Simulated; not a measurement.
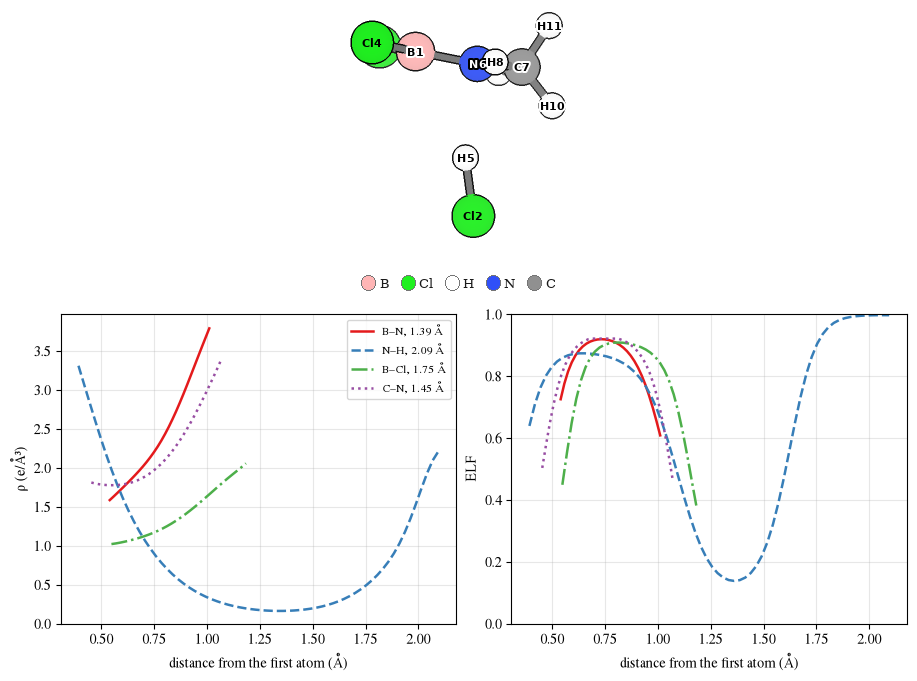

*CH4BCl2N···HCl. Total electron density and ELF along straight lines between neighbouring atoms. The curves leave out the atomic cores. The structure is drawn too.*

The product side of a reaction path; geometry: PBE0-D4/def2-TZVP.

Theory: RKS PBE0-D4/def2-TZVPP.

The calculation's input:

```
crystal:
  periodic: [false, false, false]
  atoms:
    - {symbol: B, position_ang: [-0.250922, -1.424190, 0.223959]}
    - {symbol: Cl, position_ang: [2.847890, 0.714489, -0.608998]}
    - {symbol: Cl, position_ang: [-0.889929, -2.007873, -1.302792]}
    - {symbol: Cl, position_ang: [0.401413, -2.573510, 1.385690]}
    - {symbol: H, position_ang: [1.727466, 0.215557, -0.197972]}
    - {symbol: N, position_ang: [-0.216608, -0.063462, 0.527985]}
    - {symbol: C, position_ang: [-0.810809, 1.027761, -0.220772]}
    - {symbol: H, position_ang: [0.085413, 0.180751, 1.460049]}
    - {symbol: H, position_ang: [-1.031290, 0.693277, -1.232528]}
    - {symbol: H, position_ang: [-0.121668, 1.872834, -0.278879]}
    - {symbol: H, position_ang: [-1.740955, 1.364269, 0.244357]}
basis:
  gaussian: {orbitals: def2-TZVPP}
hamiltonian: {xc: pbe0, dispersion: d4}
output: {orbitals: {seedname: orbitals}}
```

Run with:

```sh
dft run in.yaml --threads 8 --pin off --events-out ev --progress --plain --max-ram 19148MiB
```

Q: Compare the contacts.

A: B–N (1.39 Å): ρ at the midpoint is about 2 e/Å³; the ELF peaks at about 0.90 between the atoms; a polar covalent bond.
N6···H5 (2.09 Å): the density falls to about 0.16 e/Å³ on the way; the ELF dips to about 0.15 between them.
B–Cl (1.75 Å): ρ at the midpoint is about 1.4 e/Å³; the ELF peaks at about 0.90 between the atoms, as expected for a polar covalent bond.
C–N (1.45 Å): ρ at the midpoint is about 1.9 e/Å³; the ELF peaks at about 0.90 between the atoms, as expected for localised, covalent bonding.

The PBE0-D4/def2-TZVPP run behind this (11 atoms in its input) took 2.4 s of wall time on 8 threads of Arm Neoverse V2. The host was shared, and the program was a development build.
